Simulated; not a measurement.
# MgI2 (1T monolayer): a many-body input that goes wrong, and its mend

Aim: the G0W0 gap of MgI2 (1T monolayer). The first input has a fault.

Method: G0W0 on PBEsol, plane waves, PAW.

### 1. Set-up

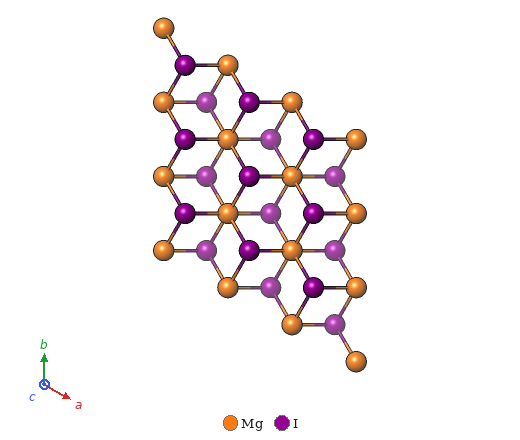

The cell as given, from above (magnesium orange, iodine purple). 3×3×1 cells are drawn. Some periodic images of atoms are drawn too.

The cell holds 3 atoms: 1 Mg and 2 I. Its edges and angles: a = 4.072 Å, b = 4.072 Å, c = 29.900 Å, α = 90.0°, β = 90.0°, γ = 120.0°. It derives from I2Mg1. Vacuum lies along c.

The structure was relaxed with PBEsol-D3(BJ). The runs that relaxed it are not among those shown. Spin-orbit coupling is left out unless a step names it. The default PAW set here is soft_2. Its files were made with PBE. The Coulomb interaction is cut off across the vacuum.

### 2. First try

File input.yaml:

```yaml
crystal:
  lattice:
    - [4.0722385127, 0.0, 0.0]
    - [-2.0361192563, 3.5266620022, 0.0]
    - [0.0, 0.0, 29.9]
  atoms:
    - { symbol: Mg, position: [0.0, 0.0, 0.5] }
    - { symbol: I, position: [0.3333333333, 0.6666666667, 0.5561655048] }
    - { symbol: I, position: [0.6666666667, 0.3333333333, 0.4438344952] }
  periodic: [true, true, false]
kpoints:
  mp_grid: { grid: [3, 3, 1], shift: [0.5, 0.5, 0.0] }
hamiltonian:
  xc: pbesol
scf:
  occupations: { method: fixed }
gw:
  n_empty_bands: 453
  ecut_chi: 60
  qp_bands: [v2, c2]
  qp_kpoints: band_edges
  screening: { model: contour_deformation }
```

Launch:

```sh
dft run input.yaml --threads 8 --pin off --max-ram 17510MiB --backend cpu --events-out ev --progress --plain --runs-dir out
```

Numbers of over 12 decimals in the logs are rounded to 6 here.

Output:

```text
Error: gw: with kpoints.mp_grid.shift ≠ [0,0,0] (counting kpoints.further_shifts) — the screening and self-energy sums and their Coulomb-singularity correction are built for an unshifted (Γ-centred) SCF mesh only — a shifted mesh is not wired; use shift: [0,0,0]
```

The job ended after 0.02 s (8 threads of Arm Neoverse V1, shared host; peak memory 0.033 GiB).

**What went wrong?**

The input was rejected at the start.

The program's message: “Error: gw: with kpoints.mp_grid.shift ≠ [0,0,0] (counting kpoints.further_shifts) — the screening and self-energy sums and their Coulomb-singularity correction are built for an unshifted (Γ-centred) S …”

The fault: shifted k mesh. The sums over q need a Γ-centred mesh.

### 3. A better input

G0W0 replaces the xc potential by the self-energy, built once from these orbitals. Only a window of levels is corrected, while the sums run over the empty bands that the input names.

input.yaml, the sections that differ from step 2:

```yaml
kpoints:
  mp_grid: { grid: [3, 3, 1] }
scf:
  occupations: { method: fixed }
  convergence: { dr2_threshold: 1.0e-10 }
gw:
  n_empty_bands: 510
  ecut_chi: 65.0
  qp_bands: [v2, c2]
  qp_kpoints: band_edges
  screening: { model: contour_deformation }
# crystal, hamiltonian: as in step 2
```

Output:

```text
[...]
Crystal: 3 atoms, lattice volume = 429.406 Å³
Basis set: ecut = 420 eV, 8355 PW (Γ)
Bands: 27, of which v1, the nominal top of the filled ones, is band 22 counted from 1 (21 counted from 0)
Symmetry: 12 space group operations
[...]
k-points: 3 of 9
[...]
SCF iter   1: F=—  HF=-16779.628336 eV  |F-HF|=—  |Δ(HF+E_count)|=         —  Δρ=9.72e-4  dr2=3.99e-3  ethr=1.77e-3  ⟨swp⟩=9.0  Hψ=407  notcnv=0  defer=8
[...]
SCF iter   8: F=-16779.624926 eV  HF=-16779.624926 eV  |F-HF|=3.64e-11  |Δ(HF+E_count)|=   5.49e-9  Δρ=7.32e-8  dr2=2.75e-11  ethr=1.00e-12  ⟨swp⟩=27.7  Hψ=662  notcnv=0
SCF 1 converged in 8 iterations: F = -16779.624926 eV  dr2 = 2.75e-11
[...]
NSCF: frozen V_eff on 3 k-points
G₀W₀ screening: q 1/3
[... further progress lines ...]
[...]
SCF converged after 8 iterations
Free energy (F): -16779.624926 eV
[...]
ik  band        ε_KS         Σx   Σc(E_QP)       V_xc       Z   E_QP_lin       E_QP  E_QP is
     0    21     -6.2353   -18.0252     1.7359   -15.2353  0.7883    -7.3075    -7.2893  root
     0    22     -6.2353   -18.0252     1.7359   -15.2353  0.7883    -7.3075    -7.2893  root
     0    23     -2.1272    -6.3047    -3.2064   -10.4371  0.8225    -1.1889    -1.2012  root
     0    24     -1.3892    -5.5693    -3.5755   -10.1038  0.8097    -0.4160    -0.4303  root
     1    21     -6.9814   -17.0418     1.7692   -14.1633  0.7865    -8.1122    -8.0907  root
     1    22     -6.6318   -17.6428     1.7906   -14.7689  0.7856    -7.7352    -7.7150  root
     1    23     -2.1970    -6.3033    -3.4060   -10.6495  0.8068    -1.2437    -1.2568  root
     1    24     -0.9062    -4.5333    -3.2148    -8.5398  0.8204    -0.1052    -0.1144  root
     2    21     -7.1797   -16.9920     1.8246   -14.0392  0.7836    -8.3307    -8.3078  root
     2    22     -7.1797   -16.9920     1.8246   -14.0392  0.7836    -8.3307    -8.3078  root
     2    23     -1.8677    -6.8115    -3.3093   -11.0666  0.8064    -0.9085    -0.9218  root
     2    24      0.0205    -5.3658    -3.3166    -9.5617  0.8118     0.9124     0.8998  root
[key lines of the parts left out:]
Fermi energy:    -6.235290 eV
```

Run time: 31 s. Hardware: 8 threads; peak memory 2.7 GiB.

This step gave:

```
bands summed                                 : 532
plane waves in the screening matrix          : 525
q-points in the mesh                         : 9
G0W0 gap on the mesh                         : 6.033 eV
k of the valence top                         : 0, 0, 0
k of the conduction bottom                   : 0, 0.3333, 0
starting gap on the mesh                     : 4.038 eV
Z at the valence top                         : 0.7883
Z at the conduction bottom                   : 0.8068
least direct G0W0 gap on the computed points : 6.088 eV
```

The gap on the mesh goes from 4.04 eV to 6.03 eV, a correction of +1.99 eV. Between the two edge states, bare exchange in place of the xc potential would open the gap by 7.14 eV, and correlation takes back 5.14 eV.

### 4. Outcome

```json
{
  "first try": "refused after 0.02 s",
  "better run": "G0W0 gap on the mesh 6.03 eV (3×3×1 mesh, 510 empty bands, screening to 65 eV)"
}
```

**Reading.** The second run differs in: empty bands, screening cutoff (eV) and mesh shift. Bands and cutoff are finite, so the gap is not at the basis limit. The miss can reach some tenths of an eV and take either sign; the mesh is an error of its own. The mesh in the plane is coarse for a sheet; gap and any exciton binding can still move on denser ones. The many-body steps are scalar-relativistic: spin-orbit coupling is not in them.

[Paths, hosts, dates, memory and timing lines, banners, echoed tables and standing remarks are left out of the program output.]

[Logs are printed without paths, hosts, clocks, repeated set-up lines and the standing remarks that a program may print on its own settings, such as how far it seeks lower states.]

[Runs of the session that timed out or met a known fault of the program may be left out.]

[Cells called generated may have been cut or substituted from an entry of the Crystallography Open Database or the Materials Project.]

[Hosts, paths, dates, database ids (printed as entryN), source tags and the programs' standing remarks are cut or masked in the printed files.]
